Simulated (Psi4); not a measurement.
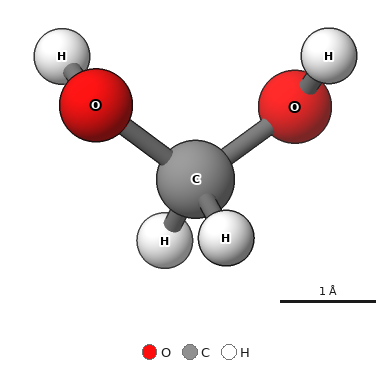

Figure 1. The structure as given in the input (ball-and-stick view, seen on its broad side).

# Energy and gradient calculation, with input and output: CH₄O₂ (charge −1)

- system: CH₄O₂, charge −1, multiplicity 2
- method: CAM-B3LYP/aug-cc-pVDZ, UKS (Psi4 1.11)

The geometry is that of the parent species in another charge or spin state. The geometry comes from this level: PBE0-D4/def2-TZVP.

### The input (calc.in)
```
memory 2200 mb

molecule m {
  -1 2
  O     -1.036860     0.556710     0.316610
  C     -0.087300    -0.397120    -0.055620
  O      1.190480     0.142040    -0.218750
  H     -1.091740     1.210200    -0.387450
  H     -0.328420    -0.862350    -1.017040
  H     -0.114970    -1.154590     0.734550
  H      1.468830     0.505120     0.627690
  symmetry c1
}

set {
  basis                aug-cc-pVDZ
  reference            uks
  puream               true
  e_convergence        1e-09
  d_convergence        1e-08
  scf_type             pk
  dft_radial_points    99
  dft_spherical_points 590
  maxiter              100
}

e, wfn = gradient('cam-b3lyp', return_wfn=True)
oeprop(wfn, 'QUADRUPOLE', 'LOWDIN_CHARGES', 'MULLIKEN_CHARGES')
```

Launched with:
```bash
psi4 -i calc.in -o calc.out -n 1
```

### Log
```
Psi4 1.11 release

gradient() will perform analytic gradient computation.

   => Loading Basis Set <=

    Name: AUG-CC-PVDZ
    Role: ORBITAL
    Keyword: BASIS

         ---------------------------------------------------------
                                   SCF
                              UKS Reference
                        1 Threads,   2098 MiB Core
         ---------------------------------------------------------

  ==> Geometry <==

    Molecular point group: c1
    Full point group: C1

    Geometry (in Angstrom), charge = -1, multiplicity = 2:

       Center              X                  Y                   Z               Mass
    ------------   -----------------  -----------------  -----------------  -----------------
         O           -1.064821024697     0.429536264510     0.298800303554    15.994914619570
         C           -0.115261024697    -0.524293735490    -0.073429696446    12.000000000000
         O            1.162518975303     0.014866264510    -0.236559696446    15.994914619570
         H           -1.119701024697     1.083026264510    -0.405259696446     1.007825032230
         H           -0.356381024697    -0.989523735490    -1.034849696446     1.007825032230
         H           -0.142931024697    -1.281763735490     0.716740303554     1.007825032230
         H            1.440868975303     0.377946264510     0.609880303554     1.007825032230

  Running in c1 symmetry.

  Rotational constants: A =      1.40799  B =      0.34383  C =      0.30470 [cm^-1]
  Rotational constants: A =  42210.41868  B =  10307.79789  C =   9134.79700 [MHz]
  Nuclear repulsion =   81.844903172971939

  Charge       = -1
  Multiplicity = 2
  Electrons    = 27
  Nalpha       = 14
  Nbeta        = 13

  ==> Algorithm <==

  SCF Algorithm Type is PK.
  DIIS enabled.
  MOM disabled.
  Fractional occupation disabled.
  Guess Type is SAD.
  Energy threshold   = 1.00e-09
  Density threshold  = 1.00e-08
  Integral threshold = 1.00e-12

  ==> Primary Basis <==

  Basis Set: AUG-CC-PVDZ
    Blend: AUG-CC-PVDZ
    Number of shells: 47
    Number of basis functions: 105
    Number of Cartesian functions: 111
    Spherical Harmonics?: true
    Max angular momentum: 2

  ==> DFT Potential <==

   => LibXC <=

    Version 7.1.2

   => Composite Functional: CAM-B3LYP <=

    CAM-B3LYP Hyb-GGA Exchange-Correlation Functional

    Deriv               =              1
    GGA                 =           TRUE
    Meta                =          FALSE

    Exchange Hybrid     =           TRUE
    MP2 Hybrid          =          FALSE

   => Exchange Functionals <=

    0.3500         Becke 88 [omega = 0.3300]
    0.4600   Short-range recipe for B88 functional - erf [omega = 0.3300]

   => Exact (HF) Exchange <=

    0.4600            HF,LR [omega = 0.3300]
    0.1900               HF

   => Correlation Functionals <=

    0.1900   Vosko, Wilk & Nusair (VWN5)
    0.8100   Lee, Yang & Parr

   => LibXC Density Thresholds  <==

    XC_HYB_GGA_XC_CAM_B3LYP:  1.00E-14

   => Molecular Quadrature <=

    Radial Scheme          =       TREUTLER
    Pruning Scheme         =           NONE
    Nuclear Scheme         =       TREUTLER

    Blocking Scheme        =         OCTREE
    BS radius alpha        =              1
    Pruning alpha          =              1
    Radial Points          =             99
    Spherical Points       =            590
    Total Points           =         393247
    Total Blocks           =           2806
    Max Points             =            256
    Max Functions          =            105
    Weights Tolerance      =       1.00E-15

  ==> Integral Setup <==

  Using in-core PK algorithm.
   Calculation information:
      Number of atoms:                   7
      Number of AO shells:              47
      Number of primitives:            103
      Number of atomic orbitals:       111
      Number of basis functions:       105

      Integral cutoff                 1.00e-12
      Number of threads:                 1

  Performing in-core PK
  Using 46462185 doubles for integral storage.
  We computed 636740 shell quartets total.
  Whereas there are 636756 unique shell quartets.

  Computing range-separated integrals for PK
  We computed 636740 wK shell quartets total.
  Whereas there are 636756 wK unique shell quartets.

  ==> DiskJK: Disk-Based J/K Matrices <==

    J tasked:                  Yes
    K tasked:                  Yes
    wK tasked:                 Yes
    Omega:               3.300E-01
    Memory [MiB]:              927
    Schwarz Cutoff:          1E-12

  Cached 50.0% of DFT collocation blocks in 0.568 [GiB].

  Minimum eigenvalue in the overlap matrix is 5.2346487690E-04.
  Reciprocal condition number of the overlap matrix is 5.1942198574E-05.
    Using symmetric orthogonalization.

  ==> Pre-Iterations <==

  SCF Guess: Superposition of Atomic Densities via on-the-fly atomic UHF (no occupation information).

   -------------------------
    Irrep   Nso     Nmo
   -------------------------
     A        105     105
   -------------------------
    Total     105     105
   -------------------------

  ==> Iterations <==

                        Total Energy        Delta E     RMS |[F,P]|

   @UKS iter SAD:  -190.34354898701514   -1.90344e+02   0.00000e+00
   @UKS iter   1:  -190.50837924651262   -1.64830e-01   8.10995e-03 ADIIS/DIIS
   @UKS iter   2:  -190.20121436114076    3.07165e-01   1.22153e-02 ADIIS/DIIS
   @UKS iter   3:  -190.88156929918975   -6.80355e-01   7.05010e-04 ADIIS/DIIS
   @UKS iter   4:  -190.88614441609025   -4.57512e-03   5.46946e-04 ADIIS/DIIS
   @UKS iter   5:  -190.88803025911258   -1.88584e-03   8.64927e-05 DIIS
   @UKS iter   6:  -190.88837046133909   -3.40202e-04   2.69566e-05 DIIS
   @UKS iter   7:  -190.88843029388622   -5.98325e-05   1.26087e-05 DIIS
   @UKS iter   8:  -190.88844537800892   -1.50841e-05   5.76434e-06 DIIS
   @UKS iter   9:  -190.88845058797418   -5.20997e-06   3.89124e-06 DIIS
   @UKS iter  10:  -190.88845376202536   -3.17405e-06   2.08910e-06 DIIS
   @UKS iter  11:  -190.88845496531374   -1.20329e-06   1.48516e-06 DIIS
   @UKS iter  12:  -190.88845517165535   -2.06342e-07   4.93397e-07 DIIS
   @UKS iter  13:  -190.88845521012993   -3.84746e-08   1.25614e-07 DIIS
   @UKS iter  14:  -190.88845521104346   -9.13531e-10   2.04994e-08 DIIS
   @UKS iter  15:  -190.88845521107601   -3.25429e-11   5.62289e-09 DIIS
  Energy and wave function converged.

  ==> Post-Iterations <==

   Electrons on quadrature grid:
      Nalpha   =   14.0000810835 ; deviation = 8.108e-05
      Nbeta    =   12.9999997873 ; deviation = -2.127e-07
      Ntotal   =   27.0000808708 ; deviation = 8.087e-05

   @Spin Contamination Metric:   1.353139064E-04
   @S^2 Expected:                7.500000000E-01
   @S^2 Observed:                7.501353139E-01
   @S   Expected:                5.000000000E-01
   @S   Observed:                5.000000000E-01

    Orbital Energies [Eh]
    ---------------------

    Alpha Occupied:

       1A    -19.092260     2A    -19.092259     3A    -10.215881
       4A     -1.017373     5A     -0.948219     6A     -0.619604
       7A     -0.498910     8A     -0.413745     9A     -0.397565
      10A     -0.353766    11A     -0.260975    12A     -0.249740
      13A     -0.219609    14A      0.041131

    Alpha Virtual:

      15A      0.111014    16A      0.116689    17A      0.137096
      18A      0.186079    19A      0.197841    20A      0.225839
      21A      0.237170    22A      0.273862    23A      0.281524
      24A      0.285532    25A      0.298205    26A      0.310978
      27A      0.354055    28A      0.371384    29A      0.378416
      30A      0.382427    31A      0.393222    32A      0.413066
      33A      0.434230    34A      0.464728    35A      0.471937
      36A      0.495126    37A      0.509520    38A      0.532319
      39A      0.552653    40A      0.571660    41A      0.620328
      42A      0.620406    43A      0.640114    44A      0.680487
      45A      0.682371    46A      0.689201    47A      0.702114
      48A      0.745726    49A      0.763849    50A      0.790351
      51A      0.794591    52A      0.794613    53A      0.884405
      54A      0.953352    55A      0.976769    56A      1.001016
      57A      1.045873    58A      1.072381    59A      1.175050
      60A      1.183466    61A      1.215188    62A      1.247233
      63A      1.280981    64A      1.286800    65A      1.383863
      66A      1.482904    67A      1.510427    68A      1.576205
      69A      1.592569    70A      1.656362    71A      1.688930
      72A      1.703331    73A      1.746309    74A      1.752121
      75A      1.856877    76A      1.891657    77A      1.983147
      78A      2.038319    79A      2.084093    80A      2.107310
      81A      2.116157    82A      2.192143    83A      2.210485
      84A      2.277432    85A      2.373397    86A      2.432516
      87A      2.515708    88A      2.526632    89A      2.650507
      90A      2.731995    91A      2.774629    92A      2.860604
      93A      2.863404    94A      3.038821    95A      3.099921
      96A      3.556299    97A      3.569080    98A      3.591686
      99A      3.595770   100A      3.622032   101A      3.635475
     102A      3.715477   103A      3.762852   104A      4.084616
     105A      4.096742

    Beta Occupied:

       1A    -19.091741     2A    -19.091740     3A    -10.215420
       4A     -1.016409     5A     -0.947010     6A     -0.617615
       7A     -0.497704     8A     -0.411917     9A     -0.396634
      10A     -0.353128    11A     -0.260438    12A     -0.248715
      13A     -0.218800

    Beta Virtual:

      14A      0.107728    15A      0.120397    16A      0.123808
      17A      0.137996    18A      0.183058    19A      0.195946
      20A      0.222169    21A      0.233439    22A      0.269561
      23A      0.277498    24A      0.279368    25A      0.292798
      26A      0.304649    27A      0.347299    28A      0.368929
      29A      0.374812    30A      0.377601    31A      0.389090
      32A      0.409479    33A      0.430450    34A      0.461004
      35A      0.467175    36A      0.491464    37A      0.505982
      38A      0.530040    39A      0.548705    40A      0.566470
      41A      0.615543    42A      0.615782    43A      0.635544
      44A      0.676172    45A      0.677836    46A      0.685320
      47A      0.699007    48A      0.742673    49A      0.758588
      50A      0.787273    51A      0.791012    52A      0.791103
      53A      0.881631    54A      0.951412    55A      0.973703
      56A      0.998538    57A      1.043432    58A      1.069916
      59A      1.174360    60A      1.182365    61A      1.214135
      62A      1.245771    63A      1.278959    64A      1.284688
      65A      1.382788    66A      1.481589    67A      1.508575
      68A      1.575063    69A      1.591520    70A      1.655404
      71A      1.688808    72A      1.702587    73A      1.745614
      74A      1.751497    75A      1.856317    76A      1.891628
      77A      1.982933    78A      2.038825    79A      2.083818
      80A      2.107287    81A      2.115703    82A      2.191879
      83A      2.210655    84A      2.277558    85A      2.374313
      86A      2.433389    87A      2.516056    88A      2.526948
      89A      2.650678    90A      2.731827    91A      2.774931
      92A      2.860438    93A      2.863162    94A      3.038184
      95A      3.099476    96A      3.556925    97A      3.569416
      98A      3.592055    99A      3.596036   100A      3.622685
     101A      3.635912   102A      3.716260   103A      3.763424
     104A      4.085432   105A      4.097543

    Final Occupation by Irrep:
              A
    DOCC [    13 ]
    SOCC [     1 ]
    NA   [    14 ]
    NB   [    13 ]

  @UKS Final Energy:  -190.88845521107601

   => Energetics <=

    Nuclear Repulsion Energy =             81.8449031729719394
    One-Electron Energy =                -426.6950868599776641
    Two-Electron Energy =                 171.5975978914257780
    DFT Exchange-Correlation Energy =     -17.6358694154960780
    Empirical Dispersion Energy =           0.0000000000000000
    VV10 Nonlocal Energy =                  0.0000000000000000
    Total Energy =                       -190.8884552110760069

  UHF NO Occupations:
  HONO-2 :   12  A 1.9999745
  HONO-1 :   13  A 1.9999703
  HONO-0 :   14  A 1.0000000
  LUNO+0 :   15  A 0.0000297
  LUNO+1 :   16  A 0.0000255
  LUNO+2 :   17  A 0.0000047
  LUNO+3 :   18  A 0.0000039

Computation Completed

Properties will be evaluated at   0.000000,   0.000000,   0.000000 [a0]

Properties computed using the SCF density matrix

 Multipole Moments:

 ------------------------------------------------------------------------------------
     Multipole            Electronic (a.u.)      Nuclear  (a.u.)        Total (a.u.)
 ------------------------------------------------------------------------------------

 L = 1.  Multiply by 2.5417464519 to convert [e a0] to [Debye]
 Dipole X            :          0.0213215           -0.1665352           -0.1452137
 Dipole Y            :          0.0967770           -0.7575102           -0.6607332
 Dipole Z            :          0.0135795           -0.1060932           -0.0925137
 Magnitude           :                                                    0.6827987

 ------------------------------------------------------------------------------------

	total time  =         34 seconds =       0.57 minutes

         ------------------------------------------------------------
                                   SCF GRAD
         ------------------------------------------------------------

  ==> Geometry <==

    Molecular point group: c1
    Full point group: C1

    Geometry (in Angstrom), charge = -1, multiplicity = 2:

       Center              X                  Y                   Z               Mass
    ------------   -----------------  -----------------  -----------------  -----------------
         O           -1.064821024697     0.429536264510     0.298800303554    15.994914619570
         C           -0.115261024697    -0.524293735490    -0.073429696446    12.000000000000
         O            1.162518975303     0.014866264510    -0.236559696446    15.994914619570
         H           -1.119701024697     1.083026264510    -0.405259696446     1.007825032230
         H           -0.356381024697    -0.989523735490    -1.034849696446     1.007825032230
         H           -0.142931024697    -1.281763735490     0.716740303554     1.007825032230
         H            1.440868975303     0.377946264510     0.609880303554     1.007825032230

  Nuclear repulsion =   81.844903172971939

  ==> Basis Set <==

  Basis Set: AUG-CC-PVDZ
    Blend: AUG-CC-PVDZ
    Number of shells: 47
    Number of basis functions: 105
    Number of Cartesian functions: 111
    Spherical Harmonics?: true
    Max angular momentum: 2

  ==> DirectJKGrad: Integral-Direct SCF Gradients <==

    Gradient:                    1
    J tasked:                  Yes
    K tasked:                  Yes
    wK tasked:                 Yes
    Omega:               3.300E-01
    Integrals threads:           1
    Schwarz Cutoff:          1E-12

  ==> DFT Potential <==

   => LibXC <=

    Version 7.1.2

   => Composite Functional: CAM-B3LYP <=

    CAM-B3LYP Hyb-GGA Exchange-Correlation Functional

    Deriv               =              1
    GGA                 =           TRUE
    Meta                =          FALSE

    Exchange Hybrid     =           TRUE
    MP2 Hybrid          =          FALSE

   => Exchange Functionals <=

    0.3500         Becke 88 [omega = 0.3300]
    0.4600   Short-range recipe for B88 functional - erf [omega = 0.3300]

   => Exact (HF) Exchange <=

    0.4600            HF,LR [omega = 0.3300]
    0.1900               HF

   => Correlation Functionals <=

    0.1900   Vosko, Wilk & Nusair (VWN5)
    0.8100   Lee, Yang & Parr

   => LibXC Density Thresholds  <==

    XC_HYB_GGA_XC_CAM_B3LYP:  1.00E-14

   => Molecular Quadrature <=

    Radial Scheme          =       TREUTLER
    Pruning Scheme         =           NONE
    Nuclear Scheme         =       TREUTLER

    Blocking Scheme        =         OCTREE
    BS radius alpha        =              1
    Pruning alpha          =              1
    Radial Points          =             99
    Spherical Points       =            590
    Total Points           =         393247
    Total Blocks           =           2806
    Max Points             =            256
    Max Functions          =            105
    Weights Tolerance      =       1.00E-15

  -Total Gradient:
     Atom            X                  Y                   Z
    ------   -----------------  -----------------  -----------------
       1        0.004057905432     0.000631215334    -0.005439833633
       2        0.000856128367     0.003902509710     0.000549875085
       3       -0.003742697321     0.000794650867     0.005636388993
       4        0.001253868883    -0.005597491599     0.004726756065
       5        0.001349398033     0.001133097236     0.002749701891
       6       -0.000601888423     0.002267909856    -0.002275974453
       7       -0.003171971850    -0.003128512699    -0.005946440551

	total time  =         10 seconds =       0.17 minutes

Properties will be evaluated at   0.000000,   0.000000,   0.000000 [a0]
OEProp: No title given, name of density matrix used for the following properties is 'SCF alpha density'

 Multipole Moments:

 ------------------------------------------------------------------------------------
     Multipole            Electronic (a.u.)      Nuclear  (a.u.)        Total (a.u.)
 ------------------------------------------------------------------------------------

 L = 1.  Multiply by 2.5417464519 to convert [e a0] to [Debye]
 Dipole X            :          0.0213215           -0.1665352           -0.1452137
 Dipole Y            :          0.0967770           -0.7575102           -0.6607332
 Dipole Z            :          0.0135795           -0.1060932           -0.0925137
 Magnitude           :                                                    0.6827987

 L = 2.  Multiply by 1.3450342976 to convert [e a0^2] to [Debye ang]
 Quadrupole XX       :       -120.1522236           83.7033834          -36.4488402
 Quadrupole XY       :         12.6154815          -11.7503565            0.8651250
 Quadrupole XZ       :          9.3402614          -11.0550407           -1.7147793
 Quadrupole YY       :        -59.0530646           25.2293857          -33.8236788
 Quadrupole YZ       :         -3.8290287            4.0229278            0.1938991
 Quadrupole ZZ       :        -44.1375038           11.8384669          -32.2990368
 Traceless XX        :        -45.7046263           43.4463047           -2.2583216
 Traceless YY        :         15.3945327          -15.0276929            0.3668398
 Traceless ZZ        :         30.3100936          -28.4186117            1.8914818

 ------------------------------------------------------------------------------------
  Mulliken Charges: (a.u.)
   Center  Symbol    Alpha    Beta     Spin     Total
       1     O     4.36929  4.18285  0.18643 -0.55214
       2     C     0.42376  2.30519 -1.88143  3.27105
       3     O     4.36929  4.18286  0.18643 -0.55215
       4     H     1.24612  0.45986  0.78625 -0.70598
       5     H     1.17273  0.70469  0.46804 -0.87741
       6     H     1.17273  0.70469  0.46804 -0.87742
       7     H     1.24609  0.45986  0.78623 -0.70595

   Total alpha = 14.00000, Total beta = 13.00000, Total charge = -1.00000

  Lowdin Charges: (a.u.)
   Center  Symbol    Alpha    Beta     Spin     Total
       1     O     3.93743  3.91710  0.02033  0.14547
       2     C     3.10279  3.08569  0.01711 -0.18848
       3     O     3.93743  3.91710  0.02032  0.14547
       4     H     0.83934  0.53439  0.30495 -0.37373
       5     H     0.67184  0.50566  0.16618 -0.17750
       6     H     0.67184  0.50566  0.16618 -0.17751
       7     H     0.83933  0.53439  0.30494 -0.37372

  Total alpha = 14.00000, Total beta = 13.00000, Total charge = -1.00000

    Psi4 run time: 0:00:44.40
```

### Results in brief

- outcome: converged
- total energy: −190.888455 hartree
- basis functions: 105
- largest force: 0.382 eV/Å
- ⟨S²⟩: 0.750
- hardware: 1 thread of Intel Xeon (Granite Rapids), 64 GiB of memory available, shared host
- wall time: 45 s
- peak memory: 1.2 GiB

### Remarks

Further notes kept with the run: unbound anion.
